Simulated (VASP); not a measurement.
# Adsorption sites of O on Ir(111), part 2 of 7

Aim: adsorption energies of O on the high-symmetry sites of Ir(111), at a coverage of 1/4.

VASP 6.6.1, plane waves and PAW; the level of theory is named at each step.

So far. Step 3 (The bulk reference, job self-consistent run, k-mesh …): The run ends at a pressure of -0.29 GPa.

## (4) Surface relaxation

Level of this step: RPBE; plane waves and PAW (Ir) (VASP).

System of this step: Ir(111). The cell holds 12 atoms: 12 Ir. Cell: a = 5.498 Å, b = 5.498 Å, c = 19.489 Å, α = 90.0°, β = 90.0°, γ = 60.0°. It derives from Ir. 3 layers of fcc Ir, cut at this functional's lattice. Vacuum lies along c.

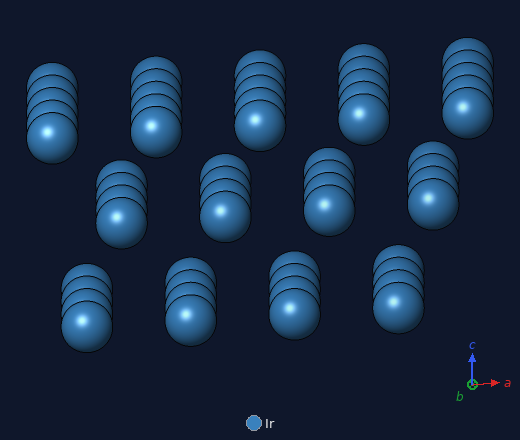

The cell of this step (iridium blue). 2×2×1 cells are drawn. Some periodic images of atoms are drawn too.

The free atoms relax, while those held by selective dynamics keep their cut positions.

Input file INCAR:

```
SYSTEM = Ir
PREC = Normal
ENCUT = 440
EDIFF = 1E-05
NELM = 120
ISMEAR = 1
SIGMA = 0.15
LREAL = .FALSE.
ALGO = Fast
GGA = RP
NBANDS = 66
LASPH = .TRUE.
LORBIT = 11
LWAVE = .FALSE.
LCHARG = .FALSE.
KPAR = 4
IBRION = 2
NSW = 40
ISIF = 2
EDIFFG = -0.03
POTIM = 0.4
MAXMIX = 40
IDIPOL = 3
LDIPOL = .TRUE.
DIPOL = 0.5 0.5 0.5
```

Input file POSCAR:

```
Ir
1.0
    5.4979375885      0.0000000000      0.0000000000
    2.7489687943      4.7613536201      0.0000000000
    0.0000000000      0.0000000000     19.4890472432
Ir
12
Selective dynamics
Direct
    0.1666666700      0.1666666700      0.3848315400  F F F
    0.6666666700      0.1666666700      0.3848315400  F F F
    0.1666666700      0.6666666700      0.3848315400  F F F
    0.6666666700      0.6666666700      0.3848315400  F F F
    0.8333333300      0.3333333300      0.5000000000  T T T
    0.3333333300      0.3333333300      0.5000000000  T T T
    0.8333333300      0.8333333300      0.5000000000  T T T
    0.3333333300      0.8333333300      0.5000000000  T T T
    0.0000000000      0.0000000000      0.6151684600  T T T
    0.5000000000      0.0000000000      0.6151684600  T T T
    0.0000000000      0.5000000000      0.6151684600  T T T
    0.5000000000      0.5000000000      0.6151684600  T T T
```

Input file KPOINTS:

```
Automatic mesh
0
Gamma
6 6 1
0 0 0
```

The projector-augmented-wave data sets are Ir (PBE family, release 64).

On the command line:

```bash
$ mpirun -np 4 vasp_std
```

What it wrote:

```text
[banner, memory and clock lines left out]
running    4 mpi-ranks, on    1 nodes
 distrk:  each k-point on    1 cores,    4 groups
 distr:  one band on    1 cores,    1 groups

 POSCAR found type information on POSCAR Ir
 POSCAR found :  1 types and      12 ions
 [... a notice as in an earlier step ...]

 LDA part: xc-table for (Slater+PW92), standard interpolation
 POSCAR, INCAR and KPOINTS ok, starting setup
 FFT: planning ... GRIDC
 FFT: planning ... GRID_SOFT
 FFT: planning ... GRID
 WAVECAR not read
 entering main loop
       N       E                     dE             d eps       ncg     rms          rms(c)
DAV:   1     0.940678479742E+03    0.94068E+03   -0.39663E+04   924   0.122E+03
DAV:   2     0.128495956463E+02   -0.92783E+03   -0.86486E+03   938   0.403E+02
DAV:   3    -0.889220429716E+02   -0.10177E+03   -0.93296E+02  1232   0.115E+02
DAV:   4    -0.970166664572E+02   -0.80946E+01   -0.74053E+01  1344   0.321E+01
DAV:   5    -0.974606634449E+02   -0.44400E+00   -0.42042E+00  1424   0.577E+00    0.392E+01
RMM:   6    -0.920018305939E+02    0.54588E+01   -0.11136E+01   934   0.205E+01    0.174E+01
RMM:   7    -0.954160637712E+02   -0.34142E+01   -0.17595E+01   997   0.169E+01    0.176E+01
RMM:   8    -0.912309790340E+02    0.41851E+01   -0.48948E+00   948   0.126E+01    0.449E+00
RMM:   9    -0.941143044806E+02   -0.28833E+01   -0.22785E+00  1054   0.474E+00    0.158E+01
RMM:  10    -0.912286046260E+02    0.28857E+01   -0.70286E-01   961   0.379E+00    0.121E+00
RMM:  11    -0.912331456601E+02   -0.45410E-02   -0.31955E-01  1081   0.167E+00    0.978E-01
RMM:  12    -0.912378864260E+02   -0.47408E-02   -0.49577E-02  1125   0.699E-01    0.119E+00
RMM:  13    -0.912308422589E+02    0.70442E-02   -0.23276E-02  1183   0.409E-01    0.496E-01
RMM:  14    -0.912278961153E+02    0.29461E-02   -0.85362E-03  1045   0.379E-01    0.121E-01
RMM:  15    -0.912281082166E+02   -0.21210E-03   -0.29085E-03  1140   0.197E-01    0.920E-02
RMM:  16    -0.912279955679E+02    0.11265E-03   -0.91887E-04  1137   0.866E-02    0.614E-02
RMM:  17    -0.912280725975E+02   -0.77030E-04   -0.30673E-04  1110   0.603E-02    0.353E-02
RMM:  18    -0.912282384496E+02   -0.16585E-03   -0.10615E-04   902   0.283E-02    0.993E-03
RMM:  19    -0.912283032706E+02   -0.64821E-04   -0.55862E-05   691   0.222E-02    0.714E-03
RMM:  20    -0.912283667897E+02   -0.63519E-04   -0.26693E-05   584   0.189E-02    0.625E-03
RMM:  21    -0.912283873724E+02   -0.20583E-04   -0.84627E-06   538   0.118E-02    0.405E-03
RMM:  22    -0.912284069293E+02   -0.19557E-04   -0.58557E-06   523   0.133E-02    0.775E-03
RMM:  23    -0.912284232895E+02   -0.16360E-04   -0.57298E-06   533   0.915E-03    0.352E-03
RMM:  24    -0.912284403744E+02   -0.17085E-04   -0.10228E-06   446   0.691E-03    0.563E-03
RMM:  25    -0.912284525134E+02   -0.12139E-04   -0.14571E-06   423   0.542E-03    0.209E-03
RMM:  26    -0.912284590717E+02   -0.65583E-05   -0.86601E-07   312   0.397E-03
   1 F= -.91228459E+02 E0= -.91230820E+02  d E =-.912285E+02
 curvature:   0.00 expect dE= 0.000E+00 dE for cont linesearch  0.000E+00
 trial: gam= 0.00000 g(F)=  0.671E-01 g(S)=  0.000E+00 ort = 0.000E+00 (trialstep = 0.100E+01)
 search vector abs. value=  0.671E-01
 bond charge predicted
       N       E                     dE             d eps       ncg     rms          rms(c)
DAV:   1    -0.912727938395E+02   -0.44341E-01   -0.11356E+01   952   0.104E+01    0.738E-01
RMM:   2    -0.912833772626E+02   -0.10583E-01   -0.12739E-01   927   0.210E+00    0.803E-01
RMM:   3    -0.912860099288E+02   -0.26327E-02   -0.48686E-02  1185   0.911E-01    0.479E-01
RMM:   4    -0.912840940676E+02    0.19159E-02   -0.61322E-03   982   0.300E-01    0.447E-01
RMM:   5    -0.912842330400E+02   -0.13897E-03   -0.47026E-03   955   0.369E-01    0.229E-01
RMM:   6    -0.912843987787E+02   -0.16574E-03   -0.18652E-03   995   0.211E-01    0.135E-01
RMM:   7    -0.912848328985E+02   -0.43412E-03   -0.48700E-04  1021   0.731E-02    0.128E-01
RMM:   8    -0.912849592167E+02   -0.12632E-03   -0.15806E-04   907   0.391E-02    0.102E-01
RMM:   9    -0.912850086986E+02   -0.49482E-04   -0.46912E-05   655   0.210E-02    0.810E-02
RMM:  10    -0.912850030692E+02    0.56294E-05   -0.23768E-05   553   0.237E-02
   2 F= -.91285003E+02 E0= -.91286985E+02  d E =-.565440E-01
[...]
3 F= -.91326885E+02 E0= -.91328338E+02  d E =-.984259E-01
[...]
4 F= -.91371958E+02 E0= -.91373688E+02  d E =-.450726E-01
[...]
5 F= -.91401986E+02 E0= -.91404095E+02  d E =-.751014E-01
[...]
6 F= -.91402411E+02 E0= -.91404559E+02  d E =-.755260E-01
[...]
7 F= -.91402393E+02 E0= -.91404537E+02  d E =-.755075E-01
 curvature:  -2.10 expect dE=-0.637E-03 dE for cont linesearch -0.296E-04
 ZBRENT: accuracy reached
 trial: gam= 0.04096 g(F)=  0.303E-03 g(S)=  0.000E+00 ort = 0.107E-02 (trialstep = 0.146E+01)
 search vector abs. value=  0.528E-03
 bond charge predicted
       N       E                     dE             d eps       ncg     rms          rms(c)
DAV:   1    -0.914024773810E+02   -0.88138E-04   -0.18842E-01   928   0.134E+00    0.817E-02
RMM:   2    -0.914026112333E+02   -0.13385E-03   -0.15007E-03   927   0.240E-01    0.368E-02
RMM:   3    -0.914026468393E+02   -0.35606E-04   -0.50822E-04  1020   0.101E-01    0.161E-02
RMM:   4    -0.914026737425E+02   -0.26903E-04   -0.14089E-04   994   0.495E-02    0.590E-03
RMM:   5    -0.914026799490E+02   -0.62065E-05   -0.15720E-05   544   0.152E-02
   8 F= -.91402680E+02 E0= -.91404859E+02  d E =-.287420E-03
 trial-energy change:   -0.000287  1 .order   -0.000272   -0.000506   -0.000038
 step:   1.5758(harm=  1.5758)  dis= 0.00000  next Energy=   -91.402666 (dE=-0.273E-03)
 reached required accuracy - stopping structural energy minimisation
```

Wall time 2.9 min (4 MPI ranks of AMD EPYC 9R45, shared host); peak memory 1.5 GiB.

From OUTCAR (step 4):

```text
  LATTYP: Found a hexagonal cell.
 ALAT       =     5.4979375886
 C/A-ratio  =     3.5447923752

 Subroutine GETGRP returns: Found 12 space group operations
 (whereof  6 operations were pure point group operations)

The static configuration has the point symmetry C_3v.
 The point group associated with its full space group is D_3d.

 Found      7 irreducible k-points:

   k-points           NKPTS =      7   k-points in BZ     NKDIM =      7   number of bands    NBANDS=     66

   dimension x,y,z NGX =    28 NGY =   28 NGZ =  100
   dimension x,y,z NGXF=    56 NGYF=   56 NGZF=  200

   ENCUT  =  440.0 eV  32.34 Ry    5.69 a.u.   9.40  9.40 33.33*2*pi/ulx,y,z

   NELECT =     108.0000    total number of electrons

 dipolmoment           0.000000      0.000000     -0.000020 electrons x Angstroem

 E-fermi :  -0.0124

 k-point     1 :       0.0000    0.0000    0.0000
  band No.  band energies     occupation
    ...
     42      -1.1031      2.00000
     43      -1.1031      2.00000
     44      -1.0612      2.00000
     45      -0.3766      2.00318
     46      -0.3766      2.00318
     47       0.3382     -0.00465
     48       0.3382     -0.00465
     49       0.3382     -0.00465
     50       0.4275     -0.00027
     51       0.4694     -0.00005
    ...

 k-point     2 :       0.1667    0.0000    0.0000
  band No.  band energies     occupation
    ...
     45      -0.6223      2.00000
     46      -0.4306      2.00058
     47      -0.4306      2.00058
     48      -0.3525      2.00614
     49      -0.2133      2.06746
     50       0.1725     -0.07090
     51       0.1725     -0.07090
     52       0.2696     -0.02312
     53       0.2747     -0.02092
     54       0.3140     -0.00871
    ...

  Total      -11.7747629    -11.7747629     -0.1971206     -0.0000000     -0.0000000      0.0000000
  in kB      -36.9778710    -36.9778710     -0.6190442     -0.0000000     -0.0000000      0.0000000
  external PRESSURE =     -24.8582621 kB  Pullay stress =       0.0000000 kB

  energy-cutoff  :      440.00
  volume of cell :      510.18
      direct lattice vectors                 reciprocal lattice vectors
     5.497937589  0.000000000  0.000000000     0.181886386 -0.105012154  0.000000000
     2.748968794  4.761353620  0.000000000     0.000000000  0.210024308  0.000000000
     0.000000000  0.000000000 19.489047243     0.000000000  0.000000000  0.051310872

 POSITION                                       TOTAL-FORCE (eV/Angst)
 -----------------------------------------------------------------------------------
      1.37448      0.79356      7.50000        -0.000000      0.000000      0.008910
      4.12345      0.79356      7.50000        -0.000000      0.000000      0.008910
      2.74897      3.17424      7.50000        -0.000000     -0.000000      0.008910
      5.49794      3.17424      7.50000        -0.000000     -0.000000      0.008910
      5.49794      1.58712      9.68238         0.000000      0.000000     -0.006279
      2.74897      1.58712      9.68238         0.000000     -0.000000     -0.006279
      6.87242      3.96779      9.68238         0.000000      0.000000     -0.006279
      4.12345      3.96779      9.68238         0.000000      0.000000     -0.006279
      0.00000      0.00000     11.86420         0.000000     -0.000000     -0.002631
      2.74897      0.00000     11.86420         0.000000     -0.000000     -0.002631
      1.37448      2.38068     11.86420         0.000000     -0.000000     -0.002631
      4.12345      2.38068     11.86420         0.000000     -0.000000     -0.002631
 -----------------------------------------------------------------------------------
    total drift:                               -0.000002     -0.000001      0.010957

  FREE ENERGIE OF THE ION-ELECTRON SYSTEM (eV)
  ---------------------------------------------------
  free  energy   TOTEN  =       -91.4026799490 eV

  energy  without entropy=      -91.4092160721  energy(sigma->0) =      -91.40485866

 vacuum level on the upper side and lower side of the slab         5.170         5.170

 total charge
# of ion       s       p       d       tot
------------------------------------------
    1        0.655   0.558   6.896   8.109
    2        0.655   0.558   6.896   8.109
    3        0.655   0.558   6.896   8.109
    4        0.655   0.558   6.896   8.109
    5        0.657   0.711   6.933   8.301
    6        0.657   0.711   6.933   8.301
    7        0.657   0.711   6.933   8.301
    8        0.657   0.711   6.933   8.301
    9        0.655   0.559   6.896   8.110
   10        0.655   0.559   6.896   8.110
   11        0.655   0.559   6.896   8.110
   12        0.655   0.559   6.896   8.110
--------------------------------------------------
tot          7.870   7.314  82.897  98.081

[... 1 part as in an earlier step ...]

[... 7 further parts left out ...]
```

CONTCAR:

```
Ir
   1.00000000000000
     5.4979375885000001    0.0000000000000000    0.0000000000000000
     2.7489687943000001    4.7613536201000004    0.0000000000000000
     0.0000000000000000    0.0000000000000000   19.4890472432000017
  Ir
    12
Selective dynamics
Direct
     0.1666666699999979    0.1666666699999979    0.3848315400000004   F   F   F
     0.6666666699999979    0.1666666699999979    0.3848315400000004   F   F   F
     0.1666666699999979    0.6666666699999979    0.3848315400000004   F   F   F
     0.6666666699999979    0.6666666699999979    0.3848315400000004   F   F   F
     0.8333333300000021    0.3333333300000021    0.4968111165353153   T   T   T
     0.3333333300000021    0.3333333300000021    0.4968111165353153   T   T   T
     0.8333333300000021    0.8333333300000021    0.4968111165353153   T   T   T
     0.3333333300000021    0.8333333300000021    0.4968111165353153   T   T   T
     0.0000000000000000    0.0000000000000000    0.6087625625284546   T   T   T
     0.5000000000000000    0.0000000000000000    0.6087625625284546   T   T   T
     0.0000000000000000    0.5000000000000000    0.6087625625284546   T   T   T
     0.5000000000000000    0.5000000000000000    0.6087625625284546   T   T   T
```

The run keeps the 6 symmetry operations of its start, so it cannot find a distortion of lower symmetry.

Step by step:

```
step  energy less that of the first step (eV)  largest force (eV/Å)
   1                                   0.0000                0.6593
   2                                  -0.0565                0.4460
   3                                  -0.0984                0.5564
   4                                  -0.1435                0.3529
   5                                  -0.1735                0.0368
   6                                  -0.1740                0.0372
   7                                  -0.1739                0.0392
   8                                  -0.1742                0.0063
```

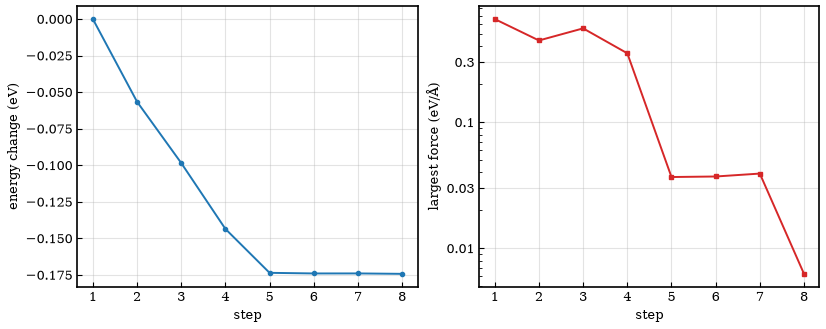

Energy and largest force along the relaxation.

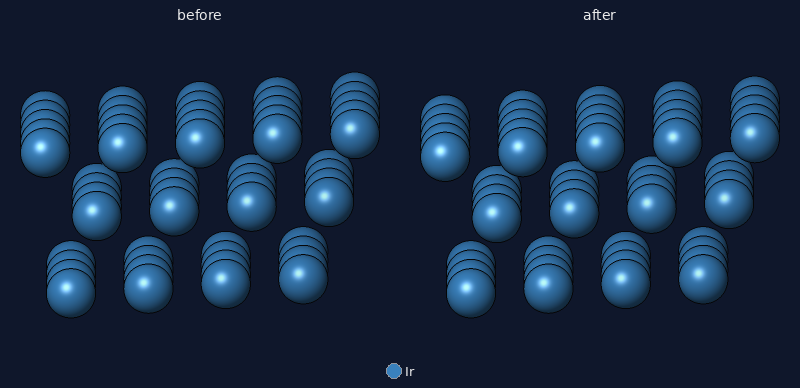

Before and after, at one scale.

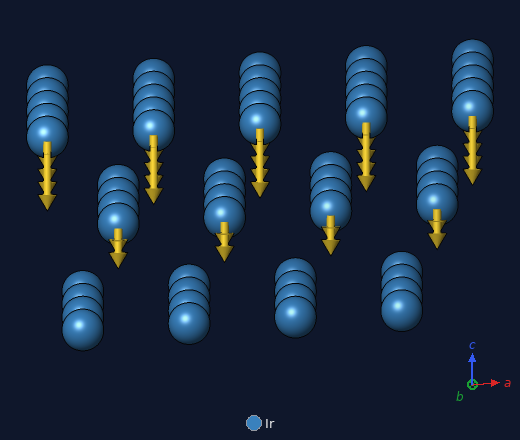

Displacements in the relaxation, exaggerated; the longest in the cell stands for 0.12 Å. 2×2×1 cells are drawn. Some periodic images of atoms are drawn too.

The atoms that moved most (Å):

```
atom     dx     dy      dz  length
Ir12  0.000  0.000  -0.125   0.125
Ir11  0.000  0.000  -0.125   0.125
Ir10  0.000  0.000  -0.125   0.125
 Ir9  0.000  0.000  -0.125   0.125
 Ir8  0.000  0.000  -0.062   0.062
 Ir7  0.000  0.000  -0.062   0.062
 Ir6  0.000  0.000  -0.062   0.062
 Ir5  0.000  0.000  -0.062   0.062
```

The relaxed structure:

```xyz
12
Lattice="5.4979 0.0000 0.0000 2.7490 4.7614 0.0000 0.0000 0.0000 19.4890" Properties=species:S:1:pos:R:3
Ir    1.3745    0.7936    7.5000
Ir    4.1235    0.7936    7.5000
Ir    2.7490    3.1742    7.5000
Ir    5.4979    3.1742    7.5000
Ir    5.4979    1.5871    9.6824
Ir    2.7490    1.5871    9.6824
Ir    6.8724    3.9678    9.6824
Ir    4.1235    3.9678    9.6824
Ir    0.0000    0.0000   11.8642
Ir    2.7490    0.0000   11.8642
Ir    1.3745    2.3807   11.8642
Ir    4.1235    2.3807   11.8642
```

Numbers from this step:

* electronic cycles: 77
* electrons: 108
* free energy (TOTEN): -91.4027 eV
* energy at zero smearing: -91.4049 eV
* Fermi energy: -0.0124 eV
* dipole moment: 0, 0, -2.00e-5 e·Å

The run ended after 8 ionic steps, 0.174 eV below its first step, once the forces on the free atoms met EDIFFG = -0.03.

(Part 2 of 7 ends here.)

[Lines on the potential files, build, host, timing and source positions are cut from VASP's logs without a mark.]

[Logs are printed without paths, hosts, clocks, repeated set-up lines and the standing remarks that a program may print on its own settings, such as how far it seeks lower states.]

[Hosts, paths, dates, database ids (printed as entryN), source tags and the programs' standing remarks are cut or masked in the printed files.]

[Runs that stopped without an error message from VASP are left out.]

[In band tables of VASP the shares of atoms and orbitals are scaled to a sum of 1 inside the atoms' spheres.]
